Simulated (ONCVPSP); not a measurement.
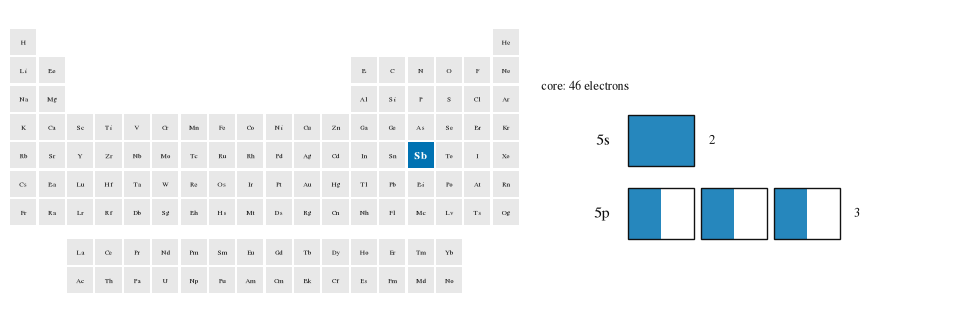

*Left, the place of antimony in the periodic table; right, the valence shells of the reference configuration: a box for each of the 2l + 1 orbitals, shaded by the share of the shell that is filled, with the electron count at the right.*

**Pseudopotential generation for Sb**

System: antimony (Sb, Z = 51), core [Kr] 4d10, reference valence 5s2 5p3, valence charge 5.
Method: ONCV potential, PBE, scalar-relativistic, made with ONCVPSP 4.0.1.

## Input file
```
# ATOM AND REFERENCE CONFIGURATION
# atsym  z   nc   nv     iexc    psfile
  Sb 51.00    9    2        4      upf
#
#   n    l    f
    1    0    2.00
    2    0    2.00
    2    1    6.00
    3    0    2.00
    3    1    6.00
    3    2   10.00
    4    0    2.00
    4    1    6.00
    4    2   10.00
    5    0    2.00
    5    1    3.00
#
# PSEUDOPOTENTIAL AND OPTIMIZATION
# lmax
    2
#
#   l,   rc,      ep,       ncon, nbas, qcut
    0    2.00    0.00    4    8    3.70
    1    1.75    0.00    4    8    5.60
    2    2.05    0.27    4    8    4.90
#
# LOCAL POTENTIAL
# lloc, lpopt,  rc(5),   dvloc0
    4    5    1.15    0.00
#
# VANDERBILT-KLEINMAN-BYLANDER PROJECTORs
# l, nproj, debl
    0    2    1.90
    1    2    3.20
    2    2    1.80
#
# MODEL CORE CHARGE
# icmod, fcfact, rcfact
    2    0.30    0.90
#
# LOG DERIVATIVE ANALYSIS
# epsh1, epsh2, depsh
   -2.00    5.00    0.02
#
# OUTPUT GRID
# rlmax, drl
    6.00    0.01
#
# TEST CONFIGURATIONS
# ncnf
    4
# nvcnf
#   n    l    f
    2
    5    0    2.00
    5    1    2.00
#
    2
    5    0    2.00
    5    1    1.00
#
    2
    5    0    2.00
    5    1    0.00
#
    2
    5    0    1.00
    5    1    4.00
#
```

Launched with:
```bash
oncvpsp.x < Sb.dat > Sb.out
```

## Output (extracts)
```
ONCVPSP  (Optimized Norm-Conservinng Vanderbilt PSeudopotential)
scalar-relativistic version 4.0.1

#   n    l    f        energy (Ha)
    1    0    2.00    -1.1137177E+03
    2    0    2.00    -1.6947481E+02
    2    1    6.00    -1.5214197E+02
    3    0    2.00    -3.3226150E+01
    3    1    6.00    -2.7576610E+01
    3    2   10.00    -1.8957814E+01
    4    0    2.00    -5.4695594E+00
    4    1    6.00    -3.7406078E+00
    4    2   10.00    -1.2313839E+00
    5    0    2.00    -4.7152657E-01
    5    1    3.00    -1.7742736E-01

Reference configufation results
  iterations    25
  all-electron total energy (Ha)   -6.48145081D+03

Begin loop to  construct optimized pseudo wave functions
and semi-local pseudopoentials for all angular momenta

   Wellstate for l =  0  n =  7
     eigenvalue =   1.4285
     asymptotic potential =   1.9285
     half-point radius =  4.6636

Calculating optimized projector #   1

 for l=   0

    Fraction of norm inside rc  0.428762
    Optimizing pswf for qcut=   3.70 a_B^-1,  ecut=   6.85 Ha
    Residual kinetic energy error=  9.18D-04 Ha

    Energy error per electron        Cutoff
         Ha          eV             Ha
         0.01000     0.27211        4.77
         0.00100     0.02721        7.06
         0.00010     0.00272       26.83
         0.00001     0.00027       42.26

Calculating optimized projector #   2

 for l=   0

    Fraction of norm inside rc  0.102406
    Optimizing pswf for qcut=   3.70 a_B^-1,  ecut=   6.85 Ha
    Residual kinetic energy error=  2.12D-03 Ha

    Energy error per electron        Cutoff
         Ha          eV             Ha
         0.01000     0.27211        5.58
         0.00100     0.02721        7.79
         0.00010     0.00272       23.74
         0.00001     0.00027       56.26

   Wellstate for l =  1  n =  7
     eigenvalue =   3.0226
     asymptotic potential =   3.5226
     half-point radius =  3.5302

Calculating optimized projector #   1

 for l=   1

    Fraction of norm inside rc  0.121543
    Optimizing pswf for qcut=   5.61 a_B^-1,  ecut=  15.71 Ha
    Residual kinetic energy error=  4.87D-04 Ha

    Energy error per electron        Cutoff
         Ha          eV             Ha
         0.01000     0.27211        1.86
         0.00100     0.02721       13.64
         0.00010     0.00272       56.70
         0.00001     0.00027       70.84

Calculating optimized projector #   2

 for l=   1

    Fraction of norm inside rc  0.115564
    Optimizing pswf for qcut=   5.61 a_B^-1,  ecut=  15.71 Ha
    Residual kinetic energy error=  7.07D-03 Ha

    Energy error per electron        Cutoff
         Ha          eV             Ha
         0.01000     0.27211       14.76
         0.00100     0.02721       38.29
         0.00010     0.00272       85.36
         0.00001     0.00027      106.60

   Wellstate for l =  2  n =  5
     eigenvalue =   0.2700
     asymptotic potential =   0.7700
     half-point radius =  4.9102

   Wellstate for l =  2  n =  6
     eigenvalue =   2.0700
     asymptotic potential =   2.5700
     half-point radius =  3.4265

Calculating optimized projector #   1

 for l=   2

    Fraction of norm inside rc  0.086106
    Optimizing pswf for qcut=   4.90 a_B^-1,  ecut=  12.01 Ha
    Residual kinetic energy error=  4.01D-03 Ha

    Energy error per electron        Cutoff
         Ha          eV             Ha
         0.01000     0.27211        9.85
         0.00100     0.02721       34.86
         0.00010     0.00272       56.57
         0.00001     0.00027       76.52

Calculating optimized projector #   2

 for l=   2

    Fraction of norm inside rc  0.256460
    Optimizing pswf for qcut=   4.90 a_B^-1,  ecut=  12.01 Ha
    Residual kinetic energy error=  7.46D-02 Ha

    Energy error per electron        Cutoff
         Ha          eV             Ha
         0.01000     0.27211       41.12
         0.00100     0.02721       71.42
         0.00010     0.00272       89.25
         0.00001     0.00027      127.61

Construct Vanderbilt / Kleinmman-Bylander projectors

B matrix Hermiticity error, ll=   0
   1   2   -1.2797E-04

  Orthonormal projector coefficients  9.3291E+00  8.8146E-01

B matrix Hermiticity error, ll=   1
   1   2   -1.8108E-04

  Orthonormal projector coefficients  9.8704E+02  4.3004E+00

B matrix Hermiticity error, ll=   2
   1   2    9.9043E-05

  Orthonormal projector coefficients -1.0099E+01  2.5711E+00

Model core correction analysis
  based on d2Exc/dn_idn_j

d2excae - all-electron derivatives

   -2.515822D-02   -2.009702D-02
   -2.009632D-02   -2.193077D-02

d2excps - pseudofunction derivatives with no core correction

   -3.522394D-02   -2.403121D-02
   -2.403352D-02   -2.335106D-02

rms 2nd derivative error    5.794721E-03

amplitude prefactor, scale prefactor
    9.3245    1.1834

d2excps - pseudofunction derivatives with core correction

   -2.595214D-02   -2.035837D-02
   -2.035818D-02   -2.210598D-02

rms 2nd derivative error    4.466191E-04

Pseudoatom total energy   -5.483498

Diagnostic tests using Vanderbilt-Kleinman-Bylander pseudopotentials
  1 or more projectors used as specified by nproj input data

   l    rcore       rmatch      e in        delta e   norm test  slope test

   0   2.0029607   2.0637749  -0.4715266  -0.0000023   1.0000459   1.0000659
   0   2.0029607   2.0637749   1.4284734   0.0000009   1.0002432   1.0002432

   1   1.7559690   1.8092840  -0.1774274   0.0000036   1.0000331   1.0000234
run_diag: lschvkbbe ERROR   2   2   1  60  3.02257264E+00  2.67031538E+00
   1   1.7559690   1.8092840   3.0225726  -0.3522573   0.0980177   0.1651637

   2   2.0514661   2.1137530   0.2700000   0.0000089   1.0003599   1.0003599
run_diag: lschvkbbe ERROR   2   3   2  60  2.07000001E+00  1.81300001E+00
   2   2.0514661   2.1137530   2.0700000  -0.2570000   0.0312024   0.0484411

 Testing for bound ghosts
   n   l    E NL Schr. Eq   E Basis Diag.   E Cutoff

       0                       -5.574498     65.04  WARNING - GHOST(-)
   1   0       -0.471529       -0.470027     65.04

       1                       -1.732309     97.11  WARNING - GHOST(-)
   2   1       -0.177424       -0.148068     97.11

       2                       -0.755132     80.90  WARNING - GHOST(-)

 Testing for highly-localized positive-energy ghosts
       l    <radius>/rc     E Basis Diag.   E Cutoff

       1        0.465498     1003.633756     97.11  WARNING - GHOST(+)

Test configuration 0

   n   l     f        eae           eps        diff
   1   0  2.0000-1113.71769235
   2   0  2.0000 -169.47480926
   2   1  6.0000 -152.14197159
   3   0  2.0000  -33.22614957
   3   1  6.0000  -27.57660970
   3   2 10.0000  -18.95781436
   4   0  2.0000   -5.46955942
   4   1  6.0000   -3.74060781
   4   2 10.0000   -1.23138386
   5   0  2.0000   -0.47152657   -0.47152884   -2.28D-06
   5   1  3.0000   -0.17742736   -0.17742376    3.59D-06

    Total energies and differences
      AE_ref= -6.48145081D+03  AE_tst= -6.48145081D+03  dif=  0.00D+00
      PS_ref= -5.48349806D+00  PS_tst= -5.48349806D+00  dif=  2.66D-15
      PSP excitation error= -2.66D-15

Test configuration 1

   n   l     f        eae           eps        diff
   1   0  2.0000-1114.03413789
   2   0  2.0000 -169.78975401
   2   1  6.0000 -152.45709383
   3   0  2.0000  -33.54052377
   3   1  6.0000  -27.89099726
   3   2 10.0000  -19.27218047
   4   0  2.0000   -5.78291286
   4   1  6.0000   -4.05387737
   4   2 10.0000   -1.54373569
   5   0  2.0000   -0.75847059   -0.75932446   -8.54D-04
   5   1  2.0000   -0.44074538   -0.44101235   -2.67D-04

    Total energies and differences
      AE_ref= -6.48145081D+03  AE_tst= -6.48114516D+03  dif=  3.06D-01
      PS_ref= -5.48349806D+00  PS_tst= -5.17768980D+00  dif=  3.06D-01
      PSP excitation error= -1.54D-04

Test configuration 2

   n   l     f        eae           eps        diff
   1   0  2.0000-1114.40503870
   2   0  2.0000 -170.15759820
   2   1  6.0000 -152.82527887
   3   0  2.0000  -33.90719696
   3   1  6.0000  -28.25769439
   3   2 10.0000  -19.63884373
   4   0  2.0000   -6.14729266
   4   1  6.0000   -4.41798677
   4   2 10.0000   -1.90576267
   5   0  2.0000   -1.08105357   -1.08415547   -3.10D-03
   5   1  1.0000   -0.73798249   -0.73953507   -1.55D-03

    Total energies and differences
      AE_ref= -6.48145081D+03  AE_tst= -6.48055833D+03  dif=  8.92D-01
      PS_ref= -5.48349806D+00  PS_tst= -4.58992207D+00  dif=  8.94D-01
      PSP excitation error= -1.09D-03

Test configuration 3

   n   l     f        eae           eps        diff
   1   0  2.0000-1114.82081685
   2   0  2.0000 -170.56853830
   2   1  6.0000 -153.23674348
   3   0  2.0000  -34.31627465
   3   1  6.0000  -28.66680760
   3   2 10.0000  -20.04791085
   4   0  2.0000   -6.55256835
   4   1  6.0000   -4.82272418
   4   2 10.0000   -2.30697675
   5   0  2.0000   -1.42976855   -1.43694007   -7.17D-03

    Total energies and differences
      AE_ref= -6.48145081D+03  AE_tst= -6.47966114D+03  dif=  1.79D+00
      PS_ref= -5.48349806D+00  PS_tst= -3.68961523D+00  dif=  1.79D+00
      PSP excitation error= -4.22D-03

Test configuration 4

   n   l     f        eae           eps        diff
   1   0  2.0000-1113.77220619
   2   0  2.0000 -169.52827626
   2   1  6.0000 -152.19530998
   3   0  2.0000  -33.28031527
   3   1  6.0000  -27.63074560
   3   2 10.0000  -19.01187887
   4   0  2.0000   -5.52347955
   4   1  6.0000   -3.79421204
   4   2 10.0000   -1.28273538
   5   0  1.0000   -0.50073549   -0.50172765   -9.92D-04
   5   1  4.0000   -0.19868033   -0.19905947   -3.79D-04

    Total energies and differences
      AE_ref= -6.48145081D+03  AE_tst= -6.48115270D+03  dif=  2.98D-01
      PS_ref= -5.48349806D+00  PS_tst= -5.18504894D+00  dif=  2.98D-01
      PSP excitation error= -3.36D-04
```

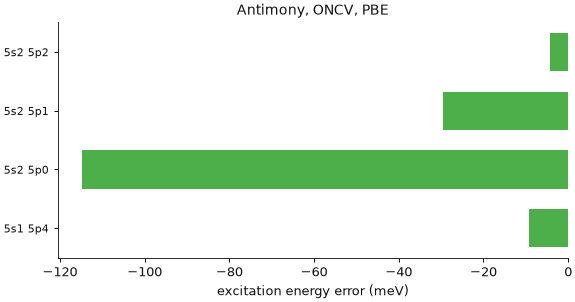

*Errors, all-electron minus pseudo, of the energies of valence configurations relative to the unpolarised reference 5s2 5p3.*

- Worst configuration: 5s2 5p0 (charge +3): the error is -115 meV on an all-electron energy of +48.70 eV relative to the reference, or 0.24 %.
- Errors in meV: 5s2 5p2: -4.2; 5s2 5p1: -30; 5s2 5p0: -115; 5s1 5p4: -9.1.
- Configurations within 10 meV and within 50 meV: 2 and 3 of 4. The potential isn't sound: its ghost test gives GHOST(-) flagged for s at -151.7 eV, p at -47.1 eV, d at -20.5 eV; no localised positive-energy state flagged (flags above 300 eV left out).

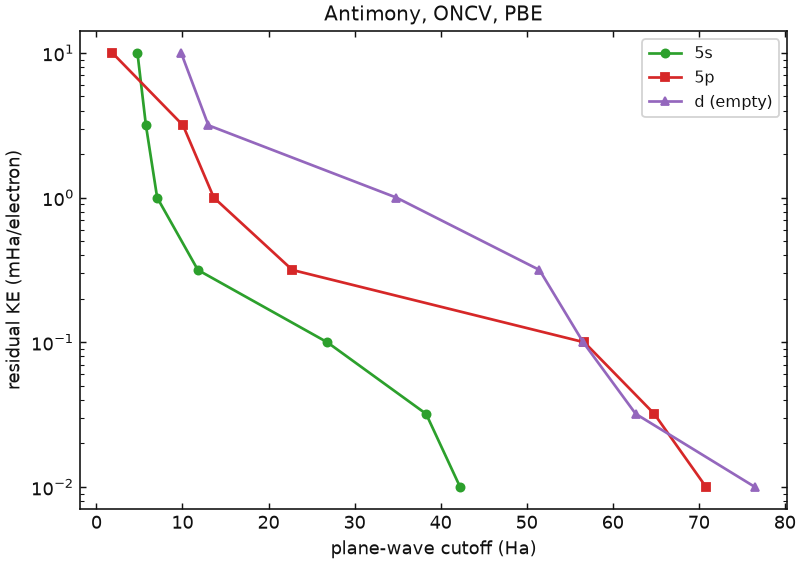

*Residual kinetic energy of the pseudo-waves (the first of each channel, and further valence shells) beyond the plane-wave cutoff, as the generator prints it.*

- Cutoffs for the occupied states: 14 Ha for 1 mHa and 57 Ha for 0.1 mHa per electron. The first is set by 5p.
- Hardest wave at 1 mHa per electron: d (empty), with rc = 2.05 bohr and qcut = 4.9 1/bohr. The optimisation minimises, but can't always remove, the kinetic energy above qcut²/2 = 12.0 Ha, and a larger rc would as a rule soften the wave at some cost in transferability.
- Cutoffs for 1 mHa per electron: d (empty): 35 Ha; 5p: 14 Ha; 5s: 7.1 Ha.

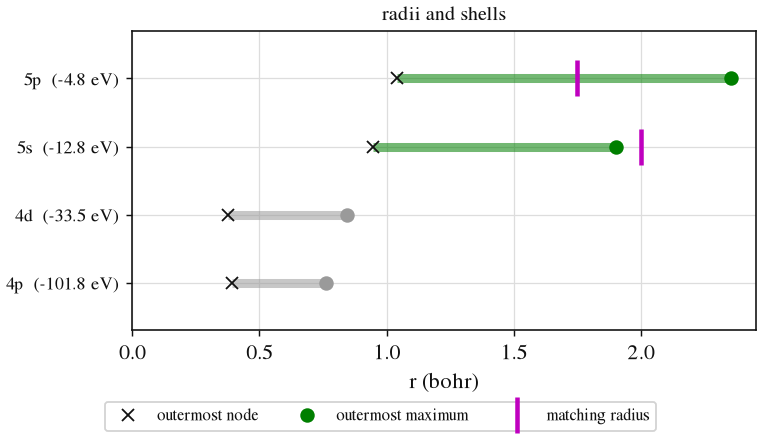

*Outer shells of the all-electron reference atom: each bar runs from the outermost node (or the nucleus) to the outermost maximum of u(r); the tick is the radius chosen for the pseudo-wave. Shells without a tick have no pseudo-wave of their own. Levels, nodes and maxima are from ld1.x, scalar-relativistic.*

- Radii against the shells: 5s: 2.00 bohr, outside the maximum; 5p: 1.75 bohr, between node and maximum.

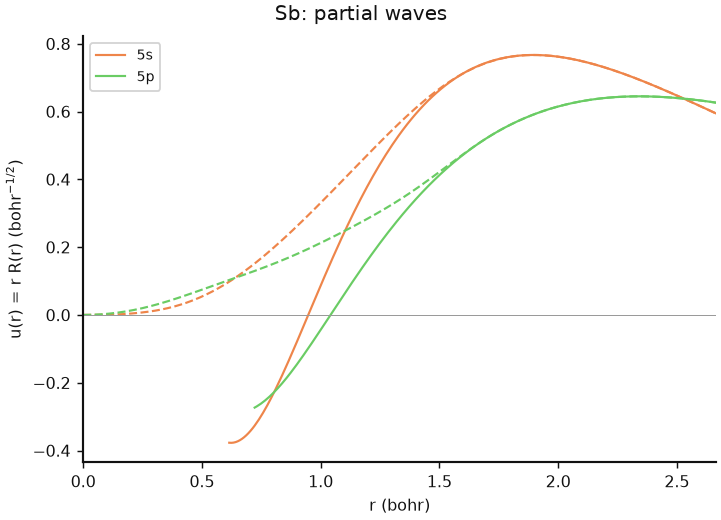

*Partial waves u(r) = r R(r), all-electron (solid) and pseudo (dashed). The innermost oscillations of some all-electron curves aren't drawn. Reference configuration 5s2 5p3.*

- Matching radii: 5s at 2.00 bohr; 5p at 1.75 bohr. The curves merge smoothly, so the plot gives these only roughly.
- Nodes of the pseudo-waves: 5s has no node; 5p has no node.
- Cutoffs needed: 14 Ha (loose) and 57 Ha (tight), as the cutoffs at which the residual kinetic energy of the hardest occupied pseudo-wave falls to 1 and 0.1 mHa per electron.

## Summary

- outcome: generated, with a ghost state
- cutoffs needed: 14 Ha and 57 Ha (the cutoffs at which the residual kinetic energy of the hardest occupied pseudo-wave falls to 1 and 0.1 mHa per electron); the channels without a valence shell are harder: d needs 35 Ha for 1 mHa
- ghost test: GHOST(-) flagged for s at -151.7 eV, p at -47.1 eV, d at -20.5 eV; no localised positive-energy state flagged (flags above 300 eV left out)
- largest excitation error: -115 meV (all-electron minus pseudo) for 5s2 5p0, out of 4 test configurations
- rms error of d²Exc/dni dnj: 5.79 mHa without and 0.45 mHa with the model core
- range over which the phases arctan(r R′/R) at the test radius agree within 0.05 rad (a looser test near the poles than one of phase shifts): s: up to about 3.7 Ha; p: from about -1.2 Ha upwards; d: from about -0.4 Ha upwards; f: not judged, local potential alone
- hardware: 1 CPU thread, shared host
- wall time: 4.2 s

## Remarks

The potential has a bound ghost state, so it can't be used as it stands.
